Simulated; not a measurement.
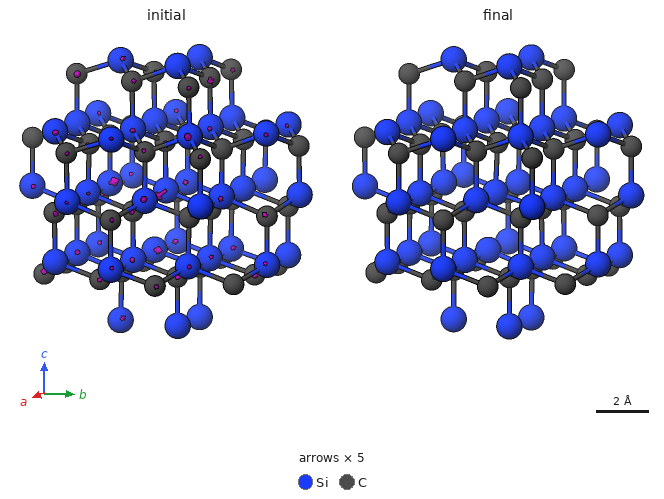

The structure of a defect cell of composition Si96C95 before (left) and after (right) a relaxation, at one scale. The purple arrows give the displacements, magnified 5 times.

Style: ball-and-stick. Shown: the atoms within 5.8 Å of the atom that moves most (axes of the cell of the calculation), slightly off an axis.

Level of theory: DFT, PBEsol, PAW, plane waves. Set-up: plane-wave cutoff 420 eV; k-point mesh 1 × 1 × 1; mesh shifted by (0.25, 0.25, 0.25); collinear spin; atoms relaxed in a fixed cell; force threshold 0.03 eV/Å; at most 80 steps.

Summarise the run.

A Si atom moves most: 0.14 Å roughly along [0 −1 −1]. Largest moves by element: Si 0.14 Å, C 0.08 Å. The lattice vectors keep their values. Some distances before and after: C–Si 1.967 → 1.875 Å, C–Si 1.802 → 1.877 Å, C–Si 1.954 → 1.883 Å, C–Si 1.824 → 1.885 Å. Among the angles between lasting bonds that change: C–Si–C 112.0° → 105.0°, Si–C–Si 107.6° → 112.2°, Si–C–Si 109.9° → 105.4°. After 7 geometry steps the energy has fallen by 2.917 eV per cell of the calculation. Largest force component: 1.8 eV/Å at the start, 0.0089 eV/Å at the end. The run took 16 s on 1 × NVIDIA GB200 with 8 threads of Arm Neoverse-V2, peak memory 2.4 GiB.
